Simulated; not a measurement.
# CH5BN2O (SMILES NBNC=O): what the fields show

Input file:

```
crystal:
  periodic: [false, false, false]
  atoms:
    - {symbol: N, position_ang: [-0.112520, 1.077306, 1.535670]}
    - {symbol: B, position_ang: [-0.504477, 0.199119, 0.523013]}
    - {symbol: N, position_ang: [0.442859, -0.210135, -0.486152]}
    - {symbol: C, position_ang: [0.194448, -1.063307, -1.532676]}
    - {symbol: O, position_ang: [-0.852938, -1.602680, -1.768327]}
    - {symbol: H, position_ang: [0.807685, 1.470441, 1.635564]}
    - {symbol: H, position_ang: [-0.753900, 1.375669, 2.247724]}
    - {symbol: H, position_ang: [-1.617056, -0.216806, 0.483907]}
    - {symbol: H, position_ang: [1.390635, 0.135920, -0.466030]}
    - {symbol: H, position_ang: [1.088265, -1.216629, -2.169691]}
basis:
  gaussian: {orbitals: def2-TZVPP}
hamiltonian: {xc: pbe0, dispersion: d4}
output: {orbitals: {seedname: orbitals}}
```

Command:

```sh
dft run in.yaml --threads 2 --pin off --events-out ev --progress --plain --max-ram 4352MiB
```

Geometry: PBE0-D4/def2-TZVP.

All numbers below come from an electronic-structure code, RKS PBE0-D4/def2-TZVPP.

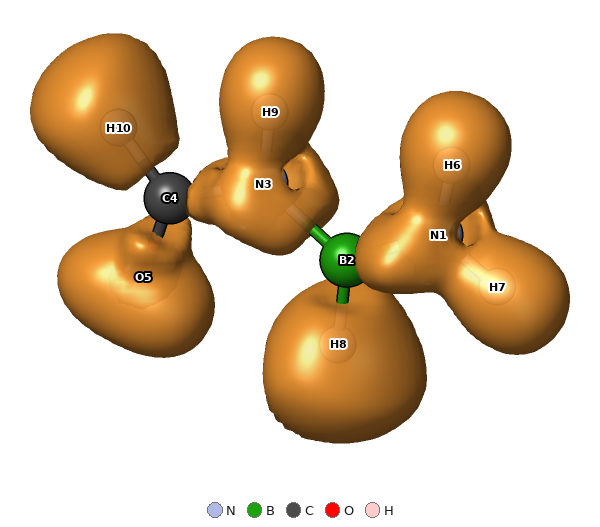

Figure 1. Isosurface of the ELF at 0.75 (orange), seen at a tilt. Core shells and regions of very low density are left out.

Q: Where are the electrons localised?

A: The surface consists of two regions around hydrogen nuclei, one region on O in which the atom's valence shell and bonds are merged and two joined regions spread over several atoms (H, N), in which their bonds and any lone pairs are merged. Along the contacts the grid gives the following. C–O (1.20 Å): the ELF peaks at about 0.85 between the atoms; a multiple bond. C–N (1.37 Å): the ELF peaks at about 0.90 between the atoms, as expected for localised, covalent bonding.

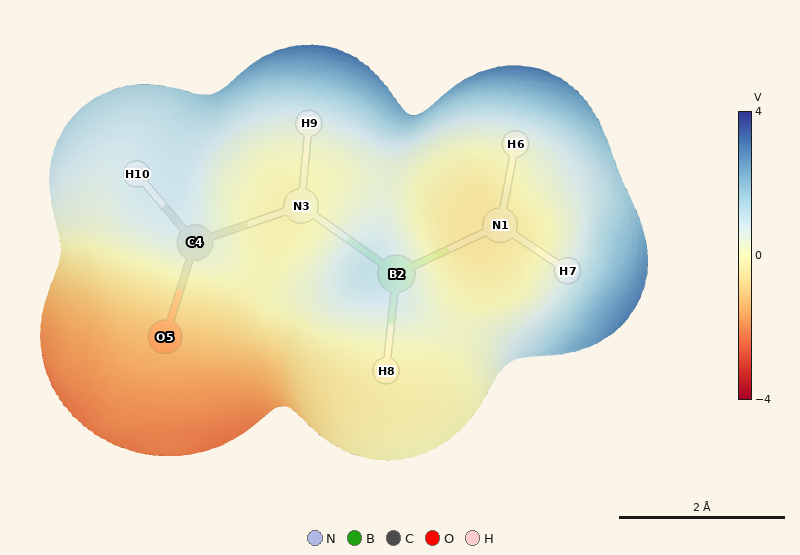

Figure 2. The electrostatic potential painted on the density surface at 0.004 e/bohr³, seen at a tilt; red is negative and blue positive.

Q: Where is the surface potential most negative and most positive?

A: The most negative region (about −2.2 V) lies over O5, the most positive (about +3.1 V) over H6 and H9. O5 is a likely acceptor of a hydrogen bond.

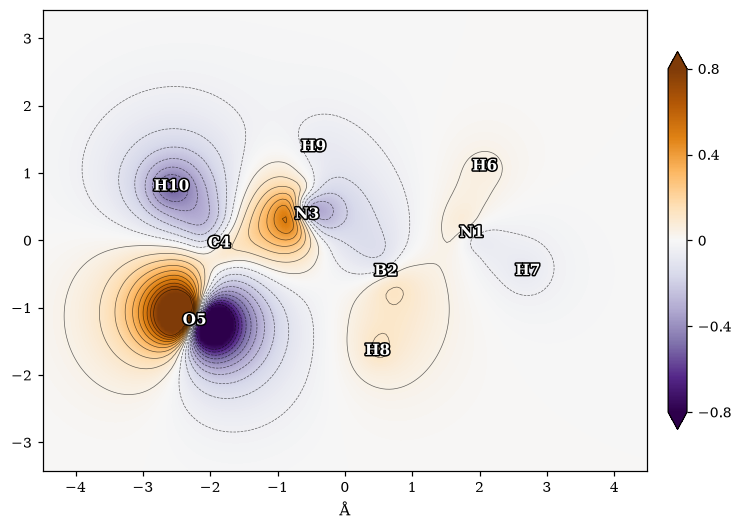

Figure 3. The HOMO on the molecular plane (values in Å⁻³ᐟ²; the overall sign is arbitrary).

Q: Describe this orbital and give its energy.

A: By Hirshfeld shares it lies mainly on O5 (about 65 %), C4 (about 15 %), H10 (about 10 %) and N3 (about 5 %); it is symmetric in the molecular plane (an in-plane orbital: σ, lone-pair or in-plane π type); largely a lone pair of O5. Its energy is −7.50 eV.

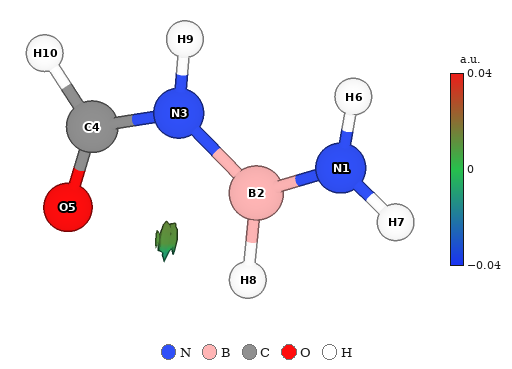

Figure 4. Non-covalent interaction (NCI) plot: the surface where the reduced density gradient is 0.5, for densities under 0.05 a.u., coloured by sign(λ₂)ρ; seen at a tilt.

Q: What holds or crowds the atoms apart from the covalent bonds?

A: Near H8, O5 and B2: mostly steric crowding (olive to red).

Timing: the PBE0-D4/def2-TZVPP single point behind this (10 atoms in its input) took 5.5 s of wall time on 2 threads of Arm Neoverse N1. The host was shared with other jobs. The program was a development build.
